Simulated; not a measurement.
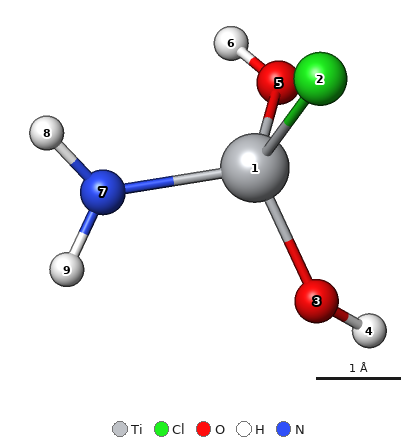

Figure 1. The structure as given in the input (ball-and-stick view, seen at a tilt; atoms are numbered from 1 in the order of the input). Sticks mark near contacts. Bond lengths as drawn: Cl–Ti 2.23 Å, H–N 1.02 Å, H–O 0.96 Å, N–Ti 1.85 Å and O–Ti 1.77 Å.

Run report: TiNH₄ClO₂, molecular dynamics (part 1 of 6)

System: TiNH₄ClO₂.
Method: RKS PBE0-D4/def2-SVP.

It belongs to a series of runs on one base structure; here: dynamics from the start. Figures and captions count atoms from 1; the log counts them from 0 in places.

**The input**
```yaml
crystal:
  periodic: [false, false, false]
  atoms:
    - { symbol: Ti, position_ang: [-0.03014, -0.255748, 0.043398] }
    - { symbol: Cl, position_ang: [-0.059639, -0.346582, 2.27142] }
    - { symbol: O, position_ang: [1.590952, -0.468959, -0.623914] }
    - { symbol: H, position_ang: [2.211785, 0.126825, -1.054028] }
    - { symbol: O, position_ang: [-0.707331, 1.300456, -0.465864] }
    - { symbol: H, position_ang: [-1.498081, 1.570306, -0.940404] }
    - { symbol: "N", position_ang: [-1.055743, -1.643011, -0.622561] }
    - { symbol: H, position_ang: [-1.994662, -1.873987, -0.306124] }
    - { symbol: H, position_ang: [-0.696441, -2.367199, -1.239522] }
basis:
  gaussian: { orbitals: def2-SVP }
hamiltonian:
  xc: pbe0
  dispersion: d4
md:
  timestep: 1.0
  n_steps: 300
  ensemble: nve
  temperature: 1000.0
  initial_velocities: maxwell_boltzmann
  seed: 286232
  masses: [{ species: H, mass: 3.016 }]
```

Hardware: 2 threads of Arm Neoverse V2, 24 GiB of memory available, shared host.

Launched with:
```bash
dft run input.yaml --threads 2 --pin off --max-ram 3072MiB --backend cpu --events-out ev --progress --plain --runs-dir out
```

**Output**
```
Engine: dft, aarch64-unknown-linux-gnu
Functional definition: PBE0
  parameter a = 0.25
  parameter kappa = 0.804
  parameter beta = 0.06672455060314922
  exchange = (1 - a)*pbe_x(kappa = kappa, mu = beta*pi^2/3) + a*exact_x
  correlation = pbe_c(beta = beta)
1231 factors; integrals over basis functions are off by at most 2.5e-4 eV
mean field evaluation 1: about -41250.1250 eV, gradient 9.1e1 eV
mean field evaluation 2: about -40971.7841 eV, gradient 4.1e2 eV
mean field evaluation 4: about -41264.0509 eV, gradient 2.9e1 eV
mean field evaluation 8: about -41265.9260 eV, gradient 2.2e-1 eV
mean field evaluation 16: about -41265.9654 eV, gradient 2.0e-4 eV
mean field -41265.96539385 eV, -1516.4962571480 hartree, gradient 2.2e-5 eV, S^2 0.000000; 0 other end points of the search recorded, 0 dependent functions left out
the calculation of the forces begins
reference -41265.96547274 eV, -1516.4962600473 hartree; 33, 33 occupied and 78, 78 virtual orbitals, 1231 factors
md step     0: t =     0.00 fs  T =  1000.0 K  F+E_penalty+E_count = -41266.15144641 eV  E_kin = 0.904820 eV  conserved = -41265.24662642 eV  (32 SCF iters)
these checks for a lower state are left out or cut short: starts, cluster_reference, orbital_swaps, neighbouring_geometries, increment
1231 factors; integrals over basis functions are off by at most 2.7e-4 eV
mean field -41265.90528877 eV, -1516.4940483270 hartree, gradient 2.4e-5 eV, S^2 0.000000; 0 other end points of the search recorded, 0 dependent functions left out
the calculation of the forces begins
reference -41265.90536770 eV, -1516.4940512276 hartree; 33, 33 occupied and 78, 78 virtual orbitals, 1231 factors
md step     1: t =     1.00 fs  T =   936.4 K  F+E_penalty+E_count = -41266.09112419 eV  E_kin = 0.847318 eV  conserved = -41265.24380618 eV  (34 SCF iters, 3 dispersion substeps)
[... from here on the SCF iterations and repeated set-up lines of each step are left out, up to the last step ...]
md step     2: t =     2.00 fs  T =   792.6 K  F+E_penalty+E_count = -41265.95414653 eV  E_kin = 0.717129 eV  conserved = -41265.23701787 eV  (36 SCF iters, 3 dispersion substeps)
md step     3: t =     3.00 fs  T =   673.9 K  F+E_penalty+E_count = -41265.84203830 eV  E_kin = 0.609757 eV  conserved = -41265.23228131 eV  (35 SCF iters, 3 dispersion substeps)
md step     4: t =     4.00 fs  T =   653.0 K  F+E_penalty+E_count = -41265.82485267 eV  E_kin = 0.590829 eV  conserved = -41265.23402377 eV  (36 SCF iters, 3 dispersion substeps)
md step     5: t =     5.00 fs  T =   708.6 K  F+E_penalty+E_count = -41265.87984199 eV  E_kin = 0.641165 eV  conserved = -41265.23867708 eV  (36 SCF iters, 3 dispersion substeps)
md step     6: t =     6.00 fs  T =   769.1 K  F+E_penalty+E_count = -41265.93740424 eV  E_kin = 0.695856 eV  conserved = -41265.24154801 eV  (36 SCF iters, 3 dispersion substeps)
md step     7: t =     7.00 fs  T =   781.1 K  F+E_penalty+E_count = -41265.94911400 eV  E_kin = 0.706769 eV  conserved = -41265.24234461 eV  (36 SCF iters, 3 dispersion substeps)
md step     8: t =     8.00 fs  T =   727.3 K  F+E_penalty+E_count = -41265.89983720 eV  E_kin = 0.658094 eV  conserved = -41265.24174344 eV  (34 SCF iters, 3 dispersion substeps)
md step     9: t =     9.00 fs  T =   621.5 K  F+E_penalty+E_count = -41265.80135722 eV  E_kin = 0.562379 eV  conserved = -41265.23897851 eV  (35 SCF iters, 3 dispersion substeps)
md step    10: t =    10.00 fs  T =   514.6 K  F+E_penalty+E_count = -41265.70004412 eV  E_kin = 0.465635 eV  conserved = -41265.23440919 eV  (35 SCF iters, 3 dispersion substeps)
md step    11: t =    11.00 fs  T =   478.1 K  F+E_penalty+E_count = -41265.66487279 eV  E_kin = 0.432574 eV  conserved = -41265.23229892 eV  (35 SCF iters, 3 dispersion substeps)
md step    12: t =    12.00 fs  T =   540.9 K  F+E_penalty+E_count = -41265.72532566 eV  E_kin = 0.489455 eV  conserved = -41265.23587059 eV  (34 SCF iters, 3 dispersion substeps)
md step    13: t =    13.00 fs  T =   648.2 K  F+E_penalty+E_count = -41265.82835544 eV  E_kin = 0.586548 eV  conserved = -41265.24180741 eV  (36 SCF iters, 3 dispersion substeps)
md step    14: t =    14.00 fs  T =   706.8 K  F+E_penalty+E_count = -41265.88457939 eV  E_kin = 0.639556 eV  conserved = -41265.24502387 eV  (36 SCF iters, 3 dispersion substeps)
md step    15: t =    15.00 fs  T =   664.8 K  F+E_penalty+E_count = -41265.84471889 eV  E_kin = 0.601550 eV  conserved = -41265.24316861 eV  (36 SCF iters, 3 dispersion substeps)
md step    16: t =    16.00 fs  T =   552.7 K  F+E_penalty+E_count = -41265.73745201 eV  E_kin = 0.500064 eV  conserved = -41265.23738836 eV  (36 SCF iters, 3 dispersion substeps)
md step    17: t =    17.00 fs  T =   458.7 K  F+E_penalty+E_count = -41265.64830130 eV  E_kin = 0.415035 eV  conserved = -41265.23326604 eV  (36 SCF iters, 3 dispersion substeps)
md step    18: t =    18.00 fs  T =   445.1 K  F+E_penalty+E_count = -41265.63767855 eV  E_kin = 0.402770 eV  conserved = -41265.23490897 eV  (31 SCF iters, 3 dispersion substeps)
md step    19: t =    19.00 fs  T =   492.2 K  F+E_penalty+E_count = -41265.68421394 eV  E_kin = 0.445365 eV  conserved = -41265.23884932 eV  (36 SCF iters, 3 dispersion substeps)
md step    20: t =    20.00 fs  T =   539.6 K  F+E_penalty+E_count = -41265.72912220 eV  E_kin = 0.488204 eV  conserved = -41265.24091816 eV  (36 SCF iters, 3 dispersion substeps)
md step    21: t =    21.00 fs  T =   547.4 K  F+E_penalty+E_count = -41265.73659939 eV  E_kin = 0.495312 eV  conserved = -41265.24128739 eV  (36 SCF iters, 3 dispersion substeps)
md step    22: t =    22.00 fs  T =   505.8 K  F+E_penalty+E_count = -41265.69854799 eV  E_kin = 0.457625 eV  conserved = -41265.24092280 eV  (35 SCF iters, 3 dispersion substeps)
md step    23: t =    23.00 fs  T =   425.1 K  F+E_penalty+E_count = -41265.62372540 eV  E_kin = 0.384682 eV  conserved = -41265.23904378 eV  (35 SCF iters, 3 dispersion substeps)
md step    24: t =    24.00 fs  T =   343.5 K  F+E_penalty+E_count = -41265.54620675 eV  E_kin = 0.310837 eV  conserved = -41265.23537022 eV  (35 SCF iters, 3 dispersion substeps)
md step    25: t =    25.00 fs  T =   320.0 K  F+E_penalty+E_count = -41265.52288625 eV  E_kin = 0.289528 eV  conserved = -41265.23335832 eV  (35 SCF iters, 3 dispersion substeps)
md step    26: t =    26.00 fs  T =   382.2 K  F+E_penalty+E_count = -41265.58218997 eV  E_kin = 0.345834 eV  conserved = -41265.23635632 eV  (35 SCF iters, 3 dispersion substeps)
md step    27: t =    27.00 fs  T =   484.2 K  F+E_penalty+E_count = -41265.67968163 eV  E_kin = 0.438078 eV  conserved = -41265.24160382 eV  (34 SCF iters, 3 dispersion substeps)
md step    28: t =    28.00 fs  T =   544.3 K  F+E_penalty+E_count = -41265.73669250 eV  E_kin = 0.492460 eV  conserved = -41265.24423270 eV  (35 SCF iters, 3 dispersion substeps)
md step    29: t =    29.00 fs  T =   520.1 K  F+E_penalty+E_count = -41265.71273669 eV  E_kin = 0.470581 eV  conserved = -41265.24215534 eV  (34 SCF iters, 3 dispersion substeps)
md step    30: t =    30.00 fs  T =   444.7 K  F+E_penalty+E_count = -41265.63921210 eV  E_kin = 0.402377 eV  conserved = -41265.23683511 eV  (36 SCF iters, 3 dispersion substeps)
md step    31: t =    31.00 fs  T =   398.1 K  F+E_penalty+E_count = -41265.59395347 eV  E_kin = 0.360229 eV  conserved = -41265.23372487 eV  (36 SCF iters, 3 dispersion substeps)
md step    32: t =    32.00 fs  T =   426.5 K  F+E_penalty+E_count = -41265.62198237 eV  E_kin = 0.385948 eV  conserved = -41265.23603472 eV  (36 SCF iters, 3 dispersion substeps)
md step    33: t =    33.00 fs  T =   499.2 K  F+E_penalty+E_count = -41265.69147548 eV  E_kin = 0.451705 eV  conserved = -41265.23977003 eV  (36 SCF iters, 3 dispersion substeps)
md step    34: t =    34.00 fs  T =   557.6 K  F+E_penalty+E_count = -41265.74575879 eV  E_kin = 0.504534 eV  conserved = -41265.24122438 eV  (36 SCF iters, 3 dispersion substeps)
md step    35: t =    35.00 fs  T =   571.2 K  F+E_penalty+E_count = -41265.75792650 eV  E_kin = 0.516847 eV  conserved = -41265.24107999 eV  (36 SCF iters, 3 dispersion substeps)
md step    36: t =    36.00 fs  T =   538.6 K  F+E_penalty+E_count = -41265.72779940 eV  E_kin = 0.487333 eV  conserved = -41265.24046687 eV  (32 SCF iters, 3 dispersion substeps)
md step    37: t =    37.00 fs  T =   474.5 K  F+E_penalty+E_count = -41265.66794701 eV  E_kin = 0.429372 eV  conserved = -41265.23857544 eV  (35 SCF iters, 3 dispersion substeps)
md step    38: t =    38.00 fs  T =   416.9 K  F+E_penalty+E_count = -41265.61227781 eV  E_kin = 0.377235 eV  conserved = -41265.23504309 eV  (35 SCF iters, 3 dispersion substeps)
md step    39: t =    39.00 fs  T =   421.0 K  F+E_penalty+E_count = -41265.61443399 eV  E_kin = 0.380958 eV  conserved = -41265.23347554 eV  (35 SCF iters, 3 dispersion substeps)
md step    40: t =    40.00 fs  T =   505.5 K  F+E_penalty+E_count = -41265.69469634 eV  E_kin = 0.457357 eV  conserved = -41265.23733901 eV  (35 SCF iters, 3 dispersion substeps)
md step    41: t =    41.00 fs  T =   610.4 K  F+E_penalty+E_count = -41265.79542283 eV  E_kin = 0.552317 eV  conserved = -41265.24310560 eV  (36 SCF iters, 3 dispersion substeps)
md step    42: t =    42.00 fs  T =   647.4 K  F+E_penalty+E_count = -41265.83079876 eV  E_kin = 0.585753 eV  conserved = -41265.24504571 eV  (35 SCF iters, 3 dispersion substeps)
md step    43: t =    43.00 fs  T =   584.9 K  F+E_penalty+E_count = -41265.77074708 eV  E_kin = 0.529224 eV  conserved = -41265.24152323 eV  (36 SCF iters, 3 dispersion substeps)
md step    44: t =    44.00 fs  T =   478.2 K  F+E_penalty+E_count = -41265.66800591 eV  E_kin = 0.432676 eV  conserved = -41265.23532979 eV  (35 SCF iters, 3 dispersion substeps)
md step    45: t =    45.00 fs  T =   421.7 K  F+E_penalty+E_count = -41265.61398711 eV  E_kin = 0.381531 eV  conserved = -41265.23245572 eV  (36 SCF iters, 3 dispersion substeps)
md step    46: t =    46.00 fs  T =   459.5 K  F+E_penalty+E_count = -41265.65133870 eV  E_kin = 0.415786 eV  conserved = -41265.23555237 eV  (36 SCF iters, 3 dispersion substeps)
md step    47: t =    47.00 fs  T =   548.9 K  F+E_penalty+E_count = -41265.73680719 eV  E_kin = 0.496657 eV  conserved = -41265.24015001 eV  (36 SCF iters, 3 dispersion substeps)
md step    48: t =    48.00 fs  T =   617.1 K  F+E_penalty+E_count = -41265.80064273 eV  E_kin = 0.558363 eV  conserved = -41265.24227968 eV  (36 SCF iters, 3 dispersion substeps)
md step    49: t =    49.00 fs  T =   622.8 K  F+E_penalty+E_count = -41265.80585068 eV  E_kin = 0.563517 eV  conserved = -41265.24233348 eV  (36 SCF iters, 3 dispersion substeps)
md step    50: t =    50.00 fs  T =   561.9 K  F+E_penalty+E_count = -41265.74967023 eV  E_kin = 0.508389 eV  conserved = -41265.24128139 eV  (35 SCF iters, 3 dispersion substeps)
md step    51: t =    51.00 fs  T =   457.2 K  F+E_penalty+E_count = -41265.65210025 eV  E_kin = 0.413686 eV  conserved = -41265.23841407 eV  (36 SCF iters, 3 dispersion substeps)
md step    52: t =    52.00 fs  T =   362.9 K  F+E_penalty+E_count = -41265.56238306 eV  E_kin = 0.328374 eV  conserved = -41265.23400896 eV  (36 SCF iters, 3 dispersion substeps)
md step    53: t =    53.00 fs  T =   347.9 K  F+E_penalty+E_count = -41265.54729595 eV  E_kin = 0.314742 eV  conserved = -41265.23255350 eV  (35 SCF iters, 3 dispersion substeps)
md step    54: t =    54.00 fs  T =   429.5 K  F+E_penalty+E_count = -41265.62587343 eV  E_kin = 0.388587 eV  conserved = -41265.23728690 eV  (35 SCF iters, 3 dispersion substeps)
md step    55: t =    55.00 fs  T =   534.9 K  F+E_penalty+E_count = -41265.72774204 eV  E_kin = 0.483960 eV  conserved = -41265.24378209 eV  (32 SCF iters, 3 dispersion substeps)
md step    56: t =    56.00 fs  T =   562.6 K  F+E_penalty+E_count = -41265.75521678 eV  E_kin = 0.509042 eV  conserved = -41265.24617446 eV  (36 SCF iters, 3 dispersion substeps)
md step    57: t =    57.00 fs  T =   473.3 K  F+E_penalty+E_count = -41265.67099002 eV  E_kin = 0.428216 eV  conserved = -41265.24277419 eV  (36 SCF iters, 3 dispersion substeps)
md step    58: t =    58.00 fs  T =   322.0 K  F+E_penalty+E_count = -41265.52715188 eV  E_kin = 0.291370 eV  conserved = -41265.23578227 eV  (36 SCF iters, 3 dispersion substeps)
md step    59: t =    59.00 fs  T =   218.2 K  F+E_penalty+E_count = -41265.42856151 eV  E_kin = 0.197395 eV  conserved = -41265.23116663 eV  (36 SCF iters, 3 dispersion substeps)
md step    60: t =    60.00 fs  T =   232.3 K  F+E_penalty+E_count = -41265.44345875 eV  E_kin = 0.210207 eV  conserved = -41265.23325162 eV  (36 SCF iters, 3 dispersion substeps)
md step    61: t =    61.00 fs  T =   336.0 K  F+E_penalty+E_count = -41265.54279582 eV  E_kin = 0.304055 eV  conserved = -41265.23874096 eV  (36 SCF iters, 3 dispersion substeps)
md step    62: t =    62.00 fs  T =   443.3 K  F+E_penalty+E_count = -41265.64367671 eV  E_kin = 0.401086 eV  conserved = -41265.24259032 eV  (36 SCF iters, 3 dispersion substeps)
md step    63: t =    63.00 fs  T =   485.5 K  F+E_penalty+E_count = -41265.68298084 eV  E_kin = 0.439247 eV  conserved = -41265.24373356 eV  (36 SCF iters, 3 dispersion substeps)
md step    64: t =    64.00 fs  T =   440.2 K  F+E_penalty+E_count = -41265.64083667 eV  E_kin = 0.398318 eV  conserved = -41265.24251855 eV  (35 SCF iters, 3 dispersion substeps)
md step    65: t =    65.00 fs  T =   332.8 K  F+E_penalty+E_count = -41265.53956657 eV  E_kin = 0.301135 eV  conserved = -41265.23843130 eV  (36 SCF iters, 3 dispersion substeps)
md step    66: t =    66.00 fs  T =   235.9 K  F+E_penalty+E_count = -41265.44643368 eV  E_kin = 0.213405 eV  conserved = -41265.23302838 eV  (36 SCF iters, 3 dispersion substeps)
md step    67: t =    67.00 fs  T =   232.8 K  F+E_penalty+E_count = -41265.44260787 eV  E_kin = 0.210644 eV  conserved = -41265.23196434 eV  (36 SCF iters, 3 dispersion substeps)
md step    68: t =    68.00 fs  T =   337.3 K  F+E_penalty+E_count = -41265.54250469 eV  E_kin = 0.305214 eV  conserved = -41265.23729066 eV  (35 SCF iters, 3 dispersion substeps)
md step    69: t =    69.00 fs  T =   468.2 K  F+E_penalty+E_count = -41265.66716250 eV  E_kin = 0.423666 eV  conserved = -41265.24349653 eV  (35 SCF iters, 3 dispersion substeps)
md step    70: t =    70.00 fs  T =   524.9 K  F+E_penalty+E_count = -41265.72080069 eV  E_kin = 0.474947 eV  conserved = -41265.24585364 eV  (36 SCF iters, 3 dispersion substeps)
md step    71: t =    71.00 fs  T =   465.9 K  F+E_penalty+E_count = -41265.66500910 eV  E_kin = 0.421562 eV  conserved = -41265.24344701 eV  (36 SCF iters, 3 dispersion substeps)
md step    72: t =    72.00 fs  T =   331.8 K  F+E_penalty+E_count = -41265.53764885 eV  E_kin = 0.300236 eV  conserved = -41265.23741282 eV  (36 SCF iters, 3 dispersion substeps)
md step    73: t =    73.00 fs  T =   219.7 K  F+E_penalty+E_count = -41265.43102389 eV  E_kin = 0.198770 eV  conserved = -41265.23225398 eV  (32 SCF iters, 3 dispersion substeps)
md step    74: t =    74.00 fs  T =   208.9 K  F+E_penalty+E_count = -41265.42183774 eV  E_kin = 0.188986 eV  conserved = -41265.23285140 eV  (36 SCF iters, 3 dispersion substeps)
md step    75: t =    75.00 fs  T =   293.1 K  F+E_penalty+E_count = -41265.50278131 eV  E_kin = 0.265180 eV  conserved = -41265.23760141 eV  (36 SCF iters, 3 dispersion substeps)
md step    76: t =    76.00 fs  T =   398.7 K  F+E_penalty+E_count = -41265.60263272 eV  E_kin = 0.360784 eV  conserved = -41265.24184845 eV  (36 SCF iters, 3 dispersion substeps)
md step    77: t =    77.00 fs  T =   452.7 K  F+E_penalty+E_count = -41265.65329832 eV  E_kin = 0.409587 eV  conserved = -41265.24371150 eV  (35 SCF iters, 3 dispersion substeps)
md step    78: t =    78.00 fs  T =   422.7 K  F+E_penalty+E_count = -41265.62497008 eV  E_kin = 0.382501 eV  conserved = -41265.24246957 eV  (36 SCF iters, 3 dispersion substeps)
md step    79: t =    79.00 fs  T =   334.2 K  F+E_penalty+E_count = -41265.54003464 eV  E_kin = 0.302375 eV  conserved = -41265.23765991 eV  (36 SCF iters, 3 dispersion substeps)
md step    80: t =    80.00 fs  T =   266.4 K  F+E_penalty+E_count = -41265.47363704 eV  E_kin = 0.241009 eV  conserved = -41265.23262825 eV  (36 SCF iters, 3 dispersion substeps)
md step    81: t =    81.00 fs  T =   294.4 K  F+E_penalty+E_count = -41265.49951814 eV  E_kin = 0.266406 eV  conserved = -41265.23311201 eV  (36 SCF iters, 3 dispersion substeps)
md step    82: t =    82.00 fs  T =   411.8 K  F+E_penalty+E_count = -41265.61091424 eV  E_kin = 0.372567 eV  conserved = -41265.23834696 eV  (36 SCF iters, 3 dispersion substeps)
md step    83: t =    83.00 fs  T =   538.7 K  F+E_penalty+E_count = -41265.73018838 eV  E_kin = 0.487441 eV  conserved = -41265.24274719 eV  (35 SCF iters, 3 dispersion substeps)
md step    84: t =    84.00 fs  T =   600.5 K  F+E_penalty+E_count = -41265.78728860 eV  E_kin = 0.543314 eV  conserved = -41265.24397509 eV  (36 SCF iters, 3 dispersion substeps)
md step    85: t =    85.00 fs  T =   573.8 K  F+E_penalty+E_count = -41265.76125485 eV  E_kin = 0.519159 eV  conserved = -41265.24209548 eV  (36 SCF iters, 3 dispersion substeps)
md step    86: t =    86.00 fs  T =   492.5 K  F+E_penalty+E_count = -41265.68313569 eV  E_kin = 0.445584 eV  conserved = -41265.23755218 eV  (36 SCF iters, 3 dispersion substeps)
md step    87: t =    87.00 fs  T =   430.9 K  F+E_penalty+E_count = -41265.62352633 eV  E_kin = 0.389920 eV  conserved = -41265.23360601 eV  (36 SCF iters, 3 dispersion substeps)
md step    88: t =    88.00 fs  T =   448.6 K  F+E_penalty+E_count = -41265.64052504 eV  E_kin = 0.405895 eV  conserved = -41265.23463044 eV  (36 SCF iters, 3 dispersion substeps)
md step    89: t =    89.00 fs  T =   531.1 K  F+E_penalty+E_count = -41265.71967717 eV  E_kin = 0.480508 eV  conserved = -41265.23916903 eV  (36 SCF iters, 3 dispersion substeps)
md step    90: t =    90.00 fs  T =   608.6 K  F+E_penalty+E_count = -41265.79322198 eV  E_kin = 0.550693 eV  conserved = -41265.24252884 eV  (36 SCF iters, 3 dispersion substeps)
```

Time and hardware: the PBE0-D4/def2-SVP dynamics run behind this (9 atoms in its input) needed 21 min (wall time) on 2 threads of Arm Neoverse V2. The machine was shared with other jobs. The program was a development build.
